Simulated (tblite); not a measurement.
## Single-point calculation, with input and output: Al2GaN3

- system: Al2GaN3 (6 atoms in the cell)
- method: GFN1-xTB tight binding on a periodic cluster of cells at the zone centre (tblite 0.8.0)

The structure was built on a prototype by a generator; it need not be a known phase. The run did not end well. The geometry comes from this level: r2SCAN (a point of a series of volumes). It belongs to a series of runs on one base structure; here: volume -12%.

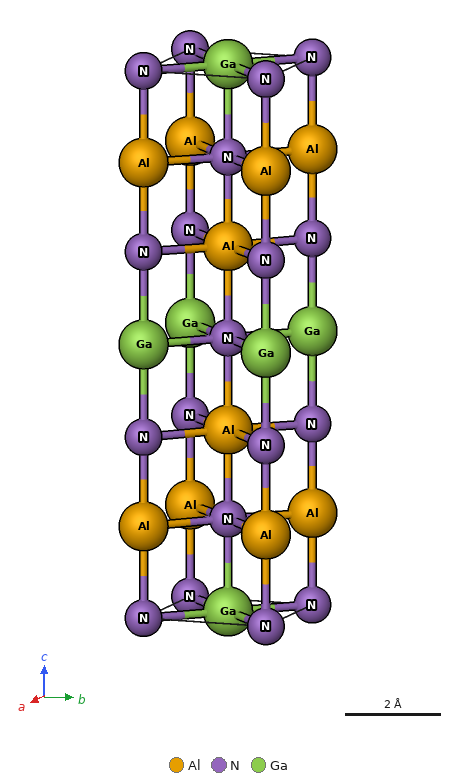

*The input geometry (ball-and-stick view of the cell 2 times as large as that of the calculation, set on its symmetry axes, seen slightly off an axis). An atom can appear more than once, as a periodic image.*

Near neighbours in the periodic cell (some may lie outside the picture): Al has 6 N at 1.92 to 1.98 Å; N has 5 Al at 1.92 to 1.97 Å and 1 Ga at 2.00 Å; N has 2 Al at 1.98 Å and 4 Ga at 1.96 Å; Ga has 6 N at 1.96 to 2.00 Å.

## Input file
```python
import json
from ase import Atoms
from ase.build import make_supercell
from ase.units import Bohr, GPa, Hartree
from tblite.interface import Calculator

atoms = Atoms(['Al', 'N', 'Al', 'N', 'Ga', 'N'],
              cell=[[-1.38945178, 1.38945178, 5.90380325], [1.38945178, -1.38945178, 5.90380325], [1.38945178, 1.38945178, -5.90380325]],
              scaled_positions=[[0.832332011, 0.832332011, 0.0], [0.669353755, 0.669353755, 0.0], [0.167667989, 0.167667989, 0.0], [0.0, 0.0, 0.0], [0.5, 0.5, 0.0], [0.330646245, 0.330646245, 0.0]],
              pbc=True)
cluster = make_supercell(atoms, [[0, 3, 3], [3, 0, 3], [1, 1, 0]])
calc = Calculator('GFN1-xTB', cluster.numbers, cluster.positions / Bohr, lattice=cluster.cell[:] / Bohr, periodic=cluster.pbc)
calc.set('temperature', 0.02 / Hartree)
calc.set('max-iter', 150)
res = calc.singlepoint()
levels = res.get('orbital-energies') * Hartree
nv = round(res.get('orbital-occupations').sum() / 2)
cells = len(cluster) // len(atoms)
out = {'energy_per_cell': res.get('energy') * Hartree / cells, 'homo': levels[nv - 1], 'lumo': levels[nv],
       'stress': (-res.get('virial') * Hartree / cluster.get_volume() / GPa).tolist(), 'charges': res.get('charges')[:len(atoms)].tolist(), 'electrons': 2 * nv / cells}
json.dump(out, open('results.json', 'w'))
for key, value in out.items():
    print(key, value)
```

Hardware: 1 thread of Arm Neoverse V2, 24 GiB of memory available, shared host.

Launch command:
```bash
python run.py
```

## What the program printed
```
------------------------------------------------------------
  cycle        total energy    energy error   density error
------------------------------------------------------------
      1     0.2010038136850   0.0000000E+00             NaN
------------------------------------------------------------

tblite.exceptions.TBLiteRuntimeError: (sygvd) failed to solve eigenvalue problem. info=538
```

## Outcome

| quantity | value |
| --- | --- |
| outcome | ended with an error |
| space group (tolerance 0.01 Å) | I4/mmm (139) |
| wall time | 3.3 s |
| peak memory | 0.15 GiB |

## What went wrong

The run ended with an error.
